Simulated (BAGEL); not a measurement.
# C2HCl2Si (SMILES C#C[Si](Cl)Cl): UHF/6-31G(d) (density fitting with qzvpp-jkfit, spherical functions)

Aim: the vertical doublet–quartet gap of C2HCl2Si at UHF/6-31G* (density fitting with qzvpp-jkfit, spherical functions), from 2 runs. 

Program for the calculation: BAGEL 1.2.2.

3 further runs of the same task are left out: 1 that didn't finish, 2 set aside as unsound or not needed.

## (1) The system as given

C2HCl2Si: 6 atoms, total charge 0, spin state doublet. As SMILES, `C#C[Si](Cl)Cl`. Geometry: relaxed at PBE0-D4/def2-TZVP.

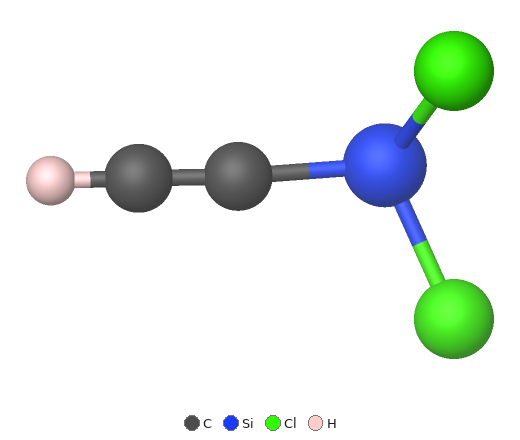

The structure, seen from a chosen angle (carbon dark grey, silicon blue, chlorine green, hydrogen pink).

## (2) The energy at UHF/6-31G(d) (density fitting with qzvpp-jkfit, spherical functions)

The input, calc.json:

```json
{ "bagel" : [

{
  "title" : "molecule",
  "basis" : "6-31gs.json",
  "df_basis" : "qzvpp-jkfit",
  "angstrom" : true,
  "geometry" : [
    { "atom" : "C", "xyz" : [    1.324500,    0.483500,    1.111500 ] },
    { "atom" : "C", "xyz" : [    0.521500,    0.095400,    0.297200 ] },
    { "atom" : "Si", "xyz" : [   -0.504400,   -0.583800,   -1.021800 ] },
    { "atom" : "Cl", "xyz" : [   -1.914000,   -1.830600,   -0.226100 ] },
    { "atom" : "Cl", "xyz" : [   -1.406000,    0.937000,   -2.046300 ] },
    { "atom" : "H", "xyz" : [    2.020400,    0.834500,    1.839400 ] }
  ]
},
{
  "title" : "uhf",
  "nopen" : 1
},
{
  "title" : "print",
  "file" : "orbitals.molden",
  "orbitals" : true
}

]}
```

The basis set 6-31G* is read from a file made from the Basis Set Exchange's data (not shown).

Run with:

```bash
BAGEL_NUM_THREADS=1 BAGEL calc.json > calc.out
```

What it wrote:

```text
* using 1 threads per process

  ===============================================================
  ===============================================================

  *** Geometry ***

  { "atom" : "C", "xyz" : [      2.502942,      0.913683,      2.100431 ] },
  { "atom" : "C", "xyz" : [      0.985492,      0.180280,      0.561627 ] },
  { "atom" : "Si", "xyz" : [     -0.953178,     -1.103222,     -1.930922 ] },
  { "atom" : "Cl", "xyz" : [     -3.616936,     -3.459333,     -0.427267 ] },
  { "atom" : "Cl", "xyz" : [     -2.656955,      1.770673,     -3.866947 ] },
  { "atom" : "H", "xyz" : [      3.818003,      1.576976,      3.475962 ] },

  Number of auxiliary basis functions:      552

  Since a DF basis is specified, we compute 2- and 3-index integrals:
    o Being stored without compression. Storage requirement is 0.031 GB

  Number of basis functions:       84
  Number of electrons      :       61

    * METHOD: MOLECULE                             0.24

  *** Open-shell HF ***

  === Nuclear Repulsion ===
   293.7742620507

      * DIIS with orbital gradients will be used.

  === UHF iteration (6-31gs.json) ===
      0      -1284.06360296          0.02558162           0.18
      1      -1284.17550332          0.01255694           0.17
      2      -1284.19583755          0.00713645           0.17
      3      -1284.20293530          0.00163935           0.17
      4      -1284.20364517          0.00061676           0.17
      5      -1284.20388913          0.00011469           0.17
      6      -1284.20394780          0.00003834           0.17
      7      -1284.20397704          0.00002597           0.17
      8      -1284.20399872          0.00002288           0.17
      9      -1284.20405277          0.00001874           0.17
     10      -1284.20411461          0.00001477           0.17
     11      -1284.20416705          0.00001243           0.17
     12      -1284.20422553          0.00000900           0.17
     13      -1284.20426569          0.00000570           0.17
     14      -1284.20429172          0.00000350           0.17
     15      -1284.20430080          0.00000266           0.17
     16      -1284.20430783          0.00000272           0.17
     17      -1284.20431306          0.00000229           0.17
     18      -1284.20431718          0.00000212           0.17
     19      -1284.20432358          0.00000123           0.17
     20      -1284.20432363          0.00000108           0.17
     21      -1284.20432336          0.00000102           0.17
     22      -1284.20432351          0.00000088           0.17
     23      -1284.20432387          0.00000077           0.17
     24      -1284.20432407          0.00000054           0.17
     25      -1284.20432404          0.00000033           0.17
     26      -1284.20432405          0.00000027           0.17
     27      -1284.20432412          0.00000008           0.17
     28      -1284.20432412          0.00000004           0.17
     29      -1284.20432412          0.00000002           0.18
     30      -1284.20432412          0.00000001           0.18
    * SCF iteration converged.

    * S^2 (UHF) is 0.8130

    * Permanent dipole moment:
           (   -1.016387,    -0.082056,    -0.409159) a.u.

    * METHOD: UHF                                  5.48

    * METHOD: PRINT                                0.01

  ===============================================================
```

Wall time 6 s (1 thread of Intel Xeon 6975P-C (Granite Rapids), shared host); peak memory 0.15 GiB.

## (3) The quartet, same level

The input, calc.json:

```json
{ "bagel" : [

{
  "title" : "molecule",
  "basis" : "6-31gs.json",
  "df_basis" : "qzvpp-jkfit",
  "angstrom" : true,
  "geometry" : [
    { "atom" : "C", "xyz" : [       1.324500,       0.483500,       1.111500 ] },
    { "atom" : "C", "xyz" : [       0.521500,       0.095400,       0.297200 ] },
    { "atom" : "Si", "xyz" : [      -0.504400,      -0.583800,      -1.021800 ] },
    { "atom" : "Cl", "xyz" : [      -1.914000,      -1.830600,      -0.226100 ] },
    { "atom" : "Cl", "xyz" : [      -1.406000,       0.937000,      -2.046300 ] },
    { "atom" : "H", "xyz" : [       2.020400,       0.834500,       1.839400 ] }
  ]
},

{ "title" : "uhf", "nopen" : 3 },

{ "title" : "print", "file" : "orbitals.molden", "orbitals" : true }

]}
```

The basis set 6-31G* is read from a file made from the Basis Set Exchange's data (not shown).

Run with:

```bash
BAGEL_NUM_THREADS=1 BAGEL calc.json > calc.out
```

What it wrote:

```text
* using 1 threads per process

  ===============================================================
  ===============================================================

  *** Geometry ***

  { "atom" : "C", "xyz" : [      2.502942,      0.913683,      2.100431 ] },
  { "atom" : "C", "xyz" : [      0.985492,      0.180280,      0.561627 ] },
  { "atom" : "Si", "xyz" : [     -0.953178,     -1.103222,     -1.930922 ] },
  { "atom" : "Cl", "xyz" : [     -3.616936,     -3.459333,     -0.427267 ] },
  { "atom" : "Cl", "xyz" : [     -2.656955,      1.770673,     -3.866947 ] },
  { "atom" : "H", "xyz" : [      3.818003,      1.576976,      3.475962 ] },

  Number of auxiliary basis functions:      552

  Since a DF basis is specified, we compute 2- and 3-index integrals:
    o Being stored without compression. Storage requirement is 0.031 GB

  Number of basis functions:       84
  Number of electrons      :       61

    * METHOD: MOLECULE                             0.24

  *** Open-shell HF ***

  === Nuclear Repulsion ===
   293.7742620507

      * DIIS with orbital gradients will be used.

  === UHF iteration (6-31gs.json) ===
      0      -1283.91397157          0.02072276           0.17
      1      -1284.02094523          0.00902120           0.17
      2      -1284.04086812          0.00441117           0.17
      3      -1284.04531814          0.00098346           0.17
      4      -1284.04663276          0.00035857           0.17
      5      -1284.04685909          0.00019788           0.18
      6      -1284.04699390          0.00007757           0.17
      7      -1284.04703727          0.00003972           0.17
      8      -1284.04706914          0.00002256           0.17
      9      -1284.04708725          0.00001693           0.18
     10      -1284.04710489          0.00001238           0.18
     11      -1284.04712105          0.00000701           0.17
     12      -1284.04712467          0.00000283           0.17
     13      -1284.04712480          0.00000087           0.17
     14      -1284.04712480          0.00000040           0.17
     15      -1284.04712481          0.00000018           0.16
     16      -1284.04712481          0.00000008           0.17
     17      -1284.04712481          0.00000005           0.16
     18      -1284.04712481          0.00000004           0.17
     19      -1284.04712481          0.00000003           0.17
     20      -1284.04712481          0.00000002           0.16
     21      -1284.04712481          0.00000001           0.16
     22      -1284.04712481          0.00000001           0.17
    * SCF iteration converged.

    * S^2 (UHF) is 3.7904

    * Permanent dipole moment:
           (   -1.182704,    -0.166048,    -0.583320) a.u.

    * METHOD: UHF                                  4.09

    * METHOD: PRINT                                0.01

  ===============================================================
```

It took 4.5 s on 1 thread of Intel Xeon 6975P-C (Granite Rapids), shared host; peak memory 0.15 GiB.

## (4) Results

At UHF/6-31G* (density fitting with qzvpp-jkfit, spherical functions):

| quantity | value |
| --- | --- |
| doublet: total energy | -1284.20432 Eh |
| doublet: dipole moment | 2.79 D |
| doublet: ⟨S²⟩ | 0.813 |
| quartet: total energy | -1284.04712 Eh |
| quartet: dipole moment | 3.38 D |
| quartet: ⟨S²⟩ | 3.790 |
| vertical energy of the quartet above the doublet | 4.278 eV |

At this shape the quartet lies 4.28 eV (413 kJ/mol) above the doublet.
